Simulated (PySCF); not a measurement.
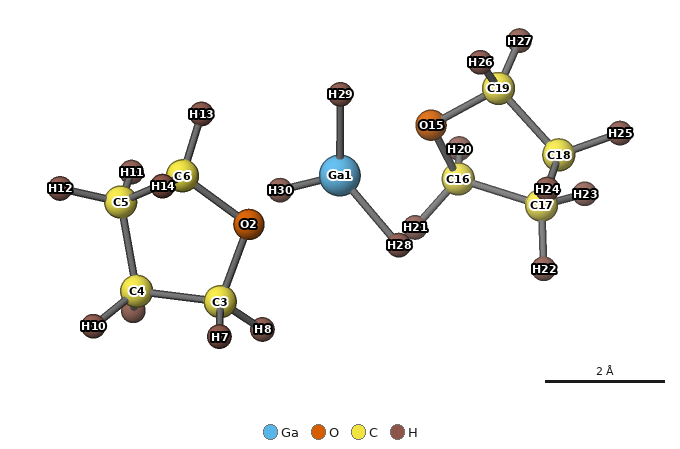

The structure (ball-and-stick view, seen at a tilt; atoms are numbered from 1 in the order of the input). Sticks mark near contacts. Bond lengths as drawn: C–C 1.52 to 1.54 Å, C–H 1.10 to 1.11 Å, C–O 1.42 Å and Ga–H 1.58 to 1.59 Å.

**Excited-state calculation of C$_{8}$H$_{19}$GaO$_{2}$**

C$_{8}$H$_{19}$GaO$_{2}$ (Ga(THF)2H3), computed with TDDFT B3LYP/def2-SVPD, vertical, gas phase, core orbitals frozen in the response (PySCF 2.14.0).

The geometry comes from this level: PBE0-D3(BJ)/def2-SVP. It belongs to a series of runs on one base structure; here: donor: NMe3 to THF.

Input:
```
{"job": {"kind": "uv", "xc": "B3LYP", "basis": "def2-SVPD", "ip": false, "nstates": 15}, "charge": 0, "multiplicity": 1}
Ga    -0.198050     0.346803    -0.002853
O      0.127026     0.532684     2.262940
C      0.753143    -0.583455     2.882323
C     -0.357485    -1.354126     3.616842
C     -1.603054    -0.471682     3.439934
C     -1.010254     0.870812     3.040873
H      1.526303    -0.219595     3.581298
H      1.249935    -1.161318     2.090477
H     -0.509843    -2.355454     3.191244
H     -0.101932    -1.484290     4.678901
H     -2.230447    -0.851510     2.620610
H     -2.221145    -0.409651     4.346723
H     -1.664249     1.497062     2.419357
H     -0.690214     1.456351     3.923784
O     -0.530653     0.190646    -2.269115
C      0.055302    -0.944488    -2.892461
C      1.313721    -0.441364    -3.622299
C      1.270500     1.082300    -3.429349
C     -0.177290     1.330960    -3.036247
H     -0.673080    -1.384064    -3.595949
H      0.261215    -1.682095    -2.104184
H      2.230968    -0.874254    -3.200481
H      1.279149    -0.714827    -4.687217
H      1.929615     1.384362    -2.602619
H      1.568416     1.641548    -4.327681
H     -0.338393     2.217372    -2.408145
H     -0.837473     1.397178    -3.922100
H      1.373256     0.260348    -0.218696
H     -0.950973     1.738091     0.003788
H     -0.987533    -1.015415     0.207053
```

The first line tells a small driver script what to run in PySCF; the rest is the geometry in Å.

Command:
```bash
OMP_NUM_THREADS=2 python <driver script> task.json out
```

Output:
```
coarse grid: 106184 points
cycle   1  E = -2390.9177748785  dE =  4.833e-01  |g| = 8.795e-01  |ddm| = 9.239e+00
cycle   2  E = -2390.7492122440  dE =  1.686e-01  |g| = 1.322e+00  |ddm| = 2.775e+00
cycle   3  E = -2391.0480302077  dE = -2.988e-01  |g| = 1.732e-01  |ddm| = 1.687e+00
cycle   4  E = -2391.0529955635  dE = -4.965e-03  |g| = 5.985e-02  |ddm| = 2.740e-01
cycle   5  E = -2391.0535372499  dE = -5.417e-04  |g| = 1.093e-02  |ddm| = 1.191e-01
cycle   6  E = -2391.0535588696  dE = -2.162e-05  |g| = 2.094e-03  |ddm| = 3.468e-02
cycle   7  E = -2391.0535598582  dE = -9.886e-07  |g| = 5.324e-04  |ddm| = 6.139e-03
final grid: 227440 points
cycle   8  E = -2391.0535190561  dE = -4.898e-07  |g| = 6.569e-04  |ddm| = 3.292e-02
cycle   9  E = -2391.0535189970  dE =  5.909e-08  |g| = 8.305e-04  |ddm| = 3.064e-03
cycle  10  E = -2391.0535191625  dE = -1.655e-07  |g| = 6.282e-05  |ddm| = 1.459e-03
cycle  11  E = -2391.0535191632  dE = -6.071e-10  |g| = 2.631e-05  |ddm| = 1.042e-04
```

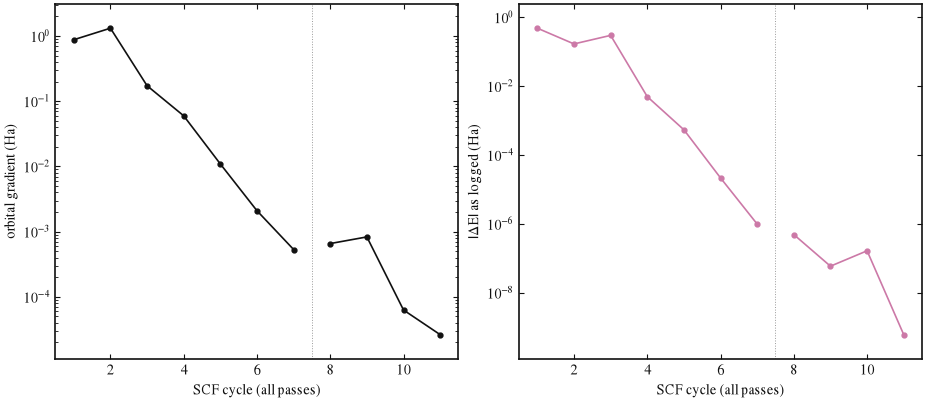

Convergence of the self-consistent field: orbital gradient and size of the energy change against the SCF cycle. The dotted line marks the change from a coarse to the final integration grid. The first 7 cycles use a coarse grid, the final grid takes over at cycle 8, and the field converges after 11 cycles in all.

```
converged SCF energy = -2391.0535191632

Static polarisability (au): isotropic 135.931, principal 121.508 130.767 155.517

Singlet excitations
state   eV       nm        f      main configurations
  1   6.2673    197.8   0.04781   H->L 0.98
  2   6.4631    191.8   0.05803   H-1->L 0.92
  3   6.5601    189.0   0.00461   H->L+1 0.88
  4   6.7582    183.5   0.00022   H-1->L+1 0.94
  5   7.0273    176.4   0.00166   H-2->L 0.91
  6   7.0843    175.0   0.01198   H->L+2 0.74, H-2->L+1 0.12
  7   7.1916    172.4   0.01901   H->L+3 0.76
  8   7.2242    171.6   0.01503   H-2->L+1 0.50, H-3->L 0.23, H->L+2 0.21
  9   7.2743    170.4   0.00049   H->L+4 0.53, H-1->L+2 0.26, H->L+7 0.15
 10   7.3395    168.9   0.02033   H-1->L+2 0.66, H->L+7 0.16, H->L+4 0.14
 11   7.3874    167.8   0.00494   H->L+5 0.91
 12   7.4059    167.4   0.00541   H->L+7 0.56, H->L+4 0.24
 13   7.4204    167.1   0.01615   H->L+6 0.88
 14   7.4749    165.9   0.00057   H-1->L+3 0.84
 15   7.4942    165.4   0.00924   H-1->L+4 0.66, H-1->L+7 0.14, H->L+3 0.08

Triplet excitations (Tamm-Dancoff, eV): 6.1074 6.2790 6.4086 6.6035
```

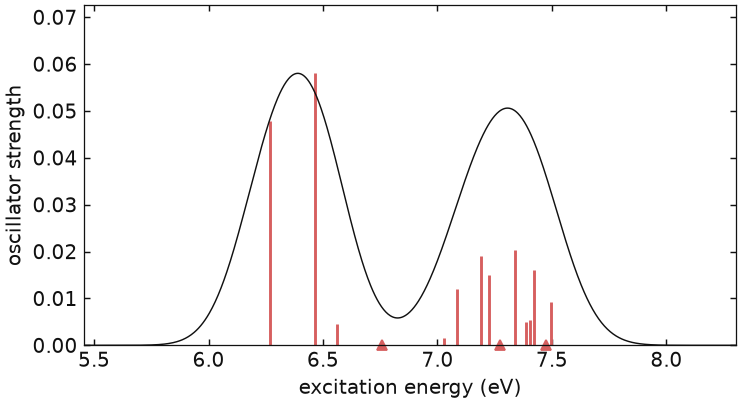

Computed excitations as sticks (degenerate states added up, dark ones marked on the axis), with a Gaussian envelope of 0.35 eV full width at half maximum, scaled to the tallest. Of the 15 states the lowest lies at 6.27 eV (f = 0.048); the strongest line is at 6.46 eV, or 192 nm (f = 0.058).

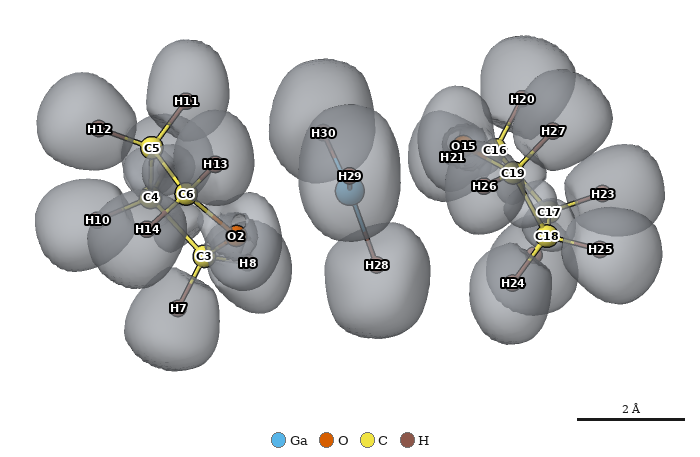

Isosurface of the electron localisation function at 0.75 (grey), seen from the side. Only the valence region is drawn (cores and ρ < 0.01 e/Å³ removed). Profiles from the grid: Ga1···O15 (2.30 Å): the ELF is only about 0.15 between them.

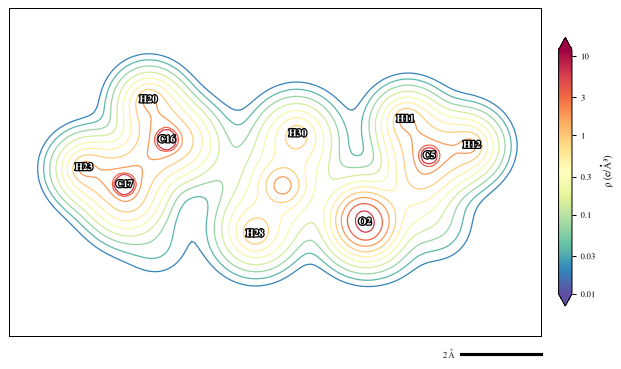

Total electron density on the plane of atoms C16, C17 and H23. The section cuts through O, C and H sites. C–C (1.54 Å): ρ at the midpoint is about 1.6 e/Å³. C–H (1.10 Å): ρ at the midpoint is about 1.9 e/Å³.

Key numbers:

- outcome: converged
- total energy: −2391.053519 hartree
- HOMO: −6.80 eV
- LUMO: 0.18 eV
- dipole moment: 0.90 D
- mean polarisability: 135.93 a.u.
- lowest singlet excitation: 6.27 eV
- hardware: 2 CPU threads, shared host
- wall time: 95 s (CPU time 3.6 min)
- peak memory: 3.2 GiB

Notes:

Spin–orbit coupling is left out, which matters for the heavy atoms.

Hardware used: 2 threads of AMD EPYC 9R45. The machine was shared with other jobs.
